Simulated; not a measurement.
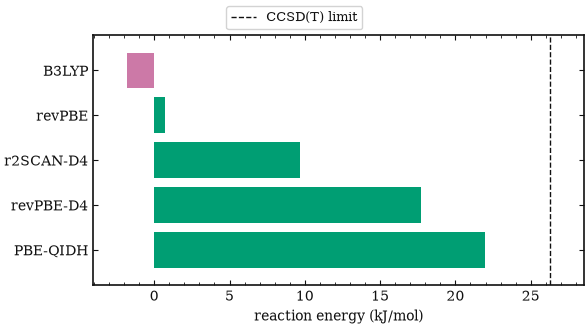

Electronic reaction energy of C₃H₁₀N₂ (CNCCN) + HF (F) → C₂H₆FN (CNCF) + CH₅N (CN) (SMILES in brackets) at several levels (functionals in def2-TZVPP unless a basis is named), isolated molecules at PBE0-D4 triple-zeta geometries, minima by their frequencies, no zero-point or thermal terms. The line is frozen-core CCSD(T) at the basis limit (MP2 extrapolated from triple and quadruple zeta, plus CCSD(T) less MP2 in a smaller set). PBE-QIDH holds a correlation term that converges slowly with the basis, so part of the distance to the limit is basis error. No dispersion term is added to B3LYP, revPBE and PBE-QIDH.

**What do zero-point energy and temperature add?**

Zero-point change 3.9 kJ/mol; at 298.15 K and 1 bar the CCSD(T) limit plus thermal terms gives an enthalpy of reaction of 28.4 and a free energy of 19.6 kJ/mol (harmonic PBE0-D4 modes, ideal gas).

**Give the values.**

| level | kJ/mol | less CCSD(T) limit |
| --- | --- | --- |
| B3LYP | −1.8 | −28.1 |
| revPBE | 0.7 | −25.6 |
| r2SCAN-D4 | 9.7 | −16.6 |
| revPBE-D4 | 17.7 | −8.6 |
| PBE-QIDH | 22.0 | −4.3 |
| CCSD(T) limit | 26.3 | 0.0 |

Known limits of this run: one conformer of each flexible molecule.
